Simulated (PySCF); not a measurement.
**Spin–spin coupling calculation, with input and output: AsH$_{4}$F$_{3}$**

AsH$_{4}$F$_{3}$, computed with B3LYP/pcJ-1 As:pcSseg-1 indirect spin-spin coupling, non-relativistic, gas phase (PySCF 2.14.0).

The geometry comes from this level: PBE0-D3(BJ)/def2-SVPD. Figures and captions count atoms from 1; the log counts them from 0 in places.

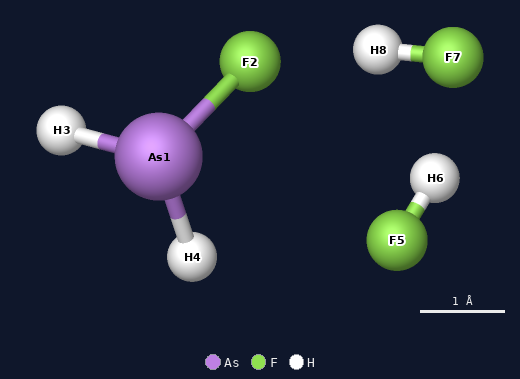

*The structure as given in the input (ball-and-stick view, seen at a tilt; atoms are numbered from 1 in the order of the input).*

Input file
```
{"job": {"kind": "j", "xc": "B3LYP", "basis": "pcJ-1"}, "charge": 0, "multiplicity": 1, "parts": [{"atoms": "0-3", "charge": 0, "multiplicity": 1}, {"atoms": "4-5", "charge": 0, "multiplicity": 1}, {"atoms": "6-7", "charge": 0, "multiplicity": 1}]}
As    -0.520301     0.565066     0.162040
F      0.995305     0.837111    -0.815206
H     -1.311679     0.165584    -1.087049
H     -0.184372    -0.891913     0.462239
F      1.757194     0.369857     2.318177
H      2.432980     0.710088     1.763108
F      3.156480     1.276162     0.372262
H      2.398747     1.152519    -0.184339
```

The first line tells a small driver script what to run in PySCF; the rest is the geometry in Å.

Machine: 1 CPU thread, shared host.

Launched with:
```bash
OMP_NUM_THREADS=1 python <driver script> task.json out
```

What the program printed
```
coarse grid: 33120 points
cycle   1  E = -2537.5197421668  dE = -8.934e-01  |g| = 1.149e+00  |ddm| = 1.948e+00
cycle   2  E = -2537.3521959627  dE =  1.675e-01  |g| = 1.533e+00  |ddm| = 1.170e+00
cycle   3  E = -2537.6418077429  dE = -2.896e-01  |g| = 2.614e-01  |ddm| = 8.111e-01
cycle   4  E = -2537.6506729161  dE = -8.865e-03  |g| = 1.018e-01  |ddm| = 1.650e-01
cycle   5  E = -2537.6520027393  dE = -1.330e-03  |g| = 1.581e-02  |ddm| = 4.782e-02
cycle   6  E = -2537.6520270458  dE = -2.431e-05  |g| = 3.491e-03  |ddm| = 6.683e-03
cycle   7  E = -2537.6520282084  dE = -1.163e-06  |g| = 5.447e-04  |ddm| = 2.966e-03
final grid: 69376 points
cycle   8  E = -2537.6521503239  dE = -1.064e-07  |g| = 5.869e-04  |ddm| = 1.461e-03
cycle   9  E = -2537.6521503174  dE =  6.502e-09  |g| = 6.988e-04  |ddm| = 1.155e-03
cycle  10  E = -2537.6521503773  dE = -5.996e-08  |g| = 5.390e-05  |ddm| = 5.298e-04
cycle  11  E = -2537.6521503779  dE = -5.984e-10  |g| = 3.035e-05  |ddm| = 7.115e-05
converged SCF energy = -2537.6521503779

Indirect spin-spin couplings (Hz)
  i      j    bonds     total        FC       PSO       DSO        SD
  1 F    2 H    2     41.710    34.603     8.841    -0.543    -1.190
  1 F    3 H    2     34.511    27.827     8.671    -0.764    -1.224
  1 F    4 F   99     -7.025    -8.181    -1.542     0.310     2.389
  1 F    5 H   99      0.909    -0.076    -0.545     1.546    -0.015
  1 F    6 F   99    -60.040   -19.063   -61.288     0.983    19.328
  1 F    7 H   99    -70.949   -73.931    -6.537     7.083     2.436
  2 H    3 H    2    -10.590   -10.064     0.298    -0.976     0.151
  2 H    4 F   99     23.255    25.375     0.547    -2.634    -0.033
  2 H    5 H   99     -1.840    -0.183     0.882    -2.545     0.006
  2 H    7 H   99     -0.732     0.324     0.661    -1.738     0.020
  3 H    4 F   99      6.010     5.959    -1.352     1.278     0.125
  3 H    5 H   99      0.309    -0.019     0.212     0.102     0.013
  4 F    5 H    1    388.720   239.155   156.397     2.208    -9.039
  4 F    6 F   99   -105.263   -56.022   -70.888     0.144    21.503
  4 F    7 H   99     -1.051    -2.305     1.347     0.421    -0.514
  5 H    6 F   99    -45.711   -49.385    -4.619     4.918     3.376
  5 H    7 H   99      0.530     0.021    -2.124     2.608     0.025
  6 F    7 H    1    390.488   261.387   136.657     2.531   -10.087

== part 1 alone, relaxed ==
coarse grid: 17576 points
cycle   1  E = -2336.6555913582  dE = -8.374e-01  |g| = 9.552e-01  |ddm| = 1.690e+00
cycle   2  E = -2336.4292617270  dE =  2.263e-01  |g| = 1.471e+00  |ddm| = 1.170e+00
cycle   3  E = -2336.7220221727  dE = -2.928e-01  |g| = 2.869e-01  |ddm| = 9.238e-01
cycle   4  E = -2336.7338201256  dE = -1.180e-02  |g| = 6.119e-02  |ddm| = 1.582e-01
cycle   5  E = -2336.7341059908  dE = -2.859e-04  |g| = 9.396e-03  |ddm| = 4.607e-02
cycle   6  E = -2336.7341202529  dE = -1.426e-05  |g| = 1.933e-03  |ddm| = 1.458e-02
cycle   7  E = -2336.7341214221  dE = -1.169e-06  |g| = 2.513e-04  |ddm| = 3.195e-03
final grid: 35424 points
cycle   8  E = -2336.7341982193  dE = -2.004e-08  |g| = 3.671e-04  |ddm| = 4.998e-04
cycle   9  E = -2336.7341981884  dE =  3.096e-08  |g| = 5.994e-04  |ddm| = 5.319e-04
cycle  10  E = -2336.7341982407  dE = -5.238e-08  |g| = 5.660e-05  |ddm| = 3.115e-04
cycle  11  E = -2336.7341982415  dE = -7.249e-10  |g| = 3.163e-06  |ddm| = 5.733e-05
converged SCF energy = -2336.7341982415

Indirect spin-spin couplings (Hz)
  i      j    bonds     total        FC       PSO       DSO        SD
  1 F    2 H    2     38.524    30.817    10.483    -1.356    -1.419
  1 F    3 H    2     38.513    30.805    10.484    -1.357    -1.420
  2 H    3 H    2    -10.890   -10.419     0.395    -1.006     0.139

== part 2 alone, relaxed ==
coarse grid: 1712 points
cycle   1  E = -100.3929383925  dE = -3.061e-02  |g| = 5.287e-01  |ddm| = 6.932e-01
cycle   2  E = -100.3654793288  dE =  2.746e-02  |g| = 7.301e-01  |ddm| = 5.188e-01
cycle   3  E = -100.4352457391  dE = -6.977e-02  |g| = 2.142e-02  |ddm| = 2.797e-01
cycle   4  E = -100.4353100949  dE = -6.436e-05  |g| = 4.180e-03  |ddm| = 1.049e-02
cycle   5  E = -100.4353120815  dE = -1.987e-06  |g| = 7.833e-05  |ddm| = 1.448e-03
final grid: 16976 points
cycle   6  E = -100.4417512137  dE = -4.258e-05  |g| = 2.851e-03  |ddm| = 5.221e-03
cycle   7  E = -100.4417506131  dE =  6.006e-07  |g| = 3.548e-03  |ddm| = 2.370e-03
cycle   8  E = -100.4417521869  dE = -1.574e-06  |g| = 1.306e-04  |ddm| = 1.327e-03
cycle   9  E = -100.4417521886  dE = -1.710e-09  |g| = 9.195e-06  |ddm| = 4.437e-05
cycle  10  E = -100.4417521886  dE = -1.259e-11  |g| = 6.061e-07  |ddm| = 4.907e-06
converged SCF energy = -100.4417521886

Indirect spin-spin couplings (Hz)
  i      j    bonds     total        FC       PSO       DSO        SD
  0 F    1 H    1    365.073   153.469   218.340     0.320    -7.057
```

Results in brief

- outcome: converged
- total energy: −2537.652150 hartree
- HOMO: −8.52 eV
- LUMO: −2.18 eV
- dipole moment: 3.30 D
- wall time: 17 s
- peak memory: 0.85 GiB

Remarks

Spin–orbit coupling is left out, which matters for the heavy atoms.

Hardware used: one thread of Intel Xeon 6975P-C. The machine was shared with other jobs.
